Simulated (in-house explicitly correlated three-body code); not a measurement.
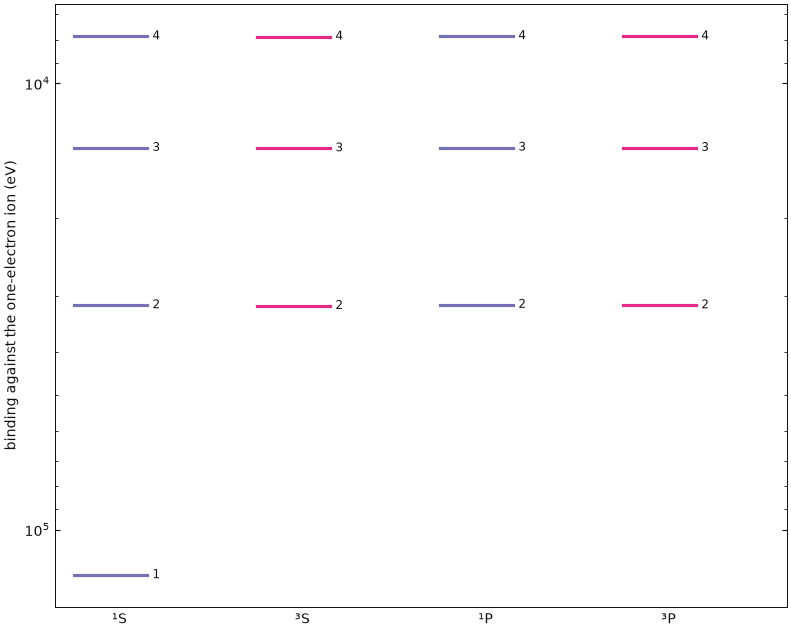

Two electrons around a point charge Z = 97 (Bk⁹⁵⁺). Computed variationally in 260 exponentially correlated functions with an in-house code, non-relativistic, converged to about 10⁻⁸ of the energy. The plot shows the bound S and P states that converged, by term and principal number n, on a logarithmic scale of binding.

How do singlets and triplets lie?

Answer. The ground state is bound by 126.4 keV. The n = 2 states drawn run, from the deepest, 2 ³S (31.51 keV), 2 ³P (31.41 keV), 2 ¹S (31.40 keV), 2 ¹P (31.32 keV). Exchange puts 2 ³S below 2 ¹S by 114.0 eV and 2 ³P below 2 ¹P by 87.8 eV. Quantum defects n − (Z − 1)/√(2 E(binding)): 2 ³S 0.005, 2 ³P 0.002, 2 ¹S 0.002, 2 ¹P −0.001.

Timing: the run behind this took 71 s of wall time on one thread of Arm Neoverse N1. The host was shared with other jobs, which can slow a run.
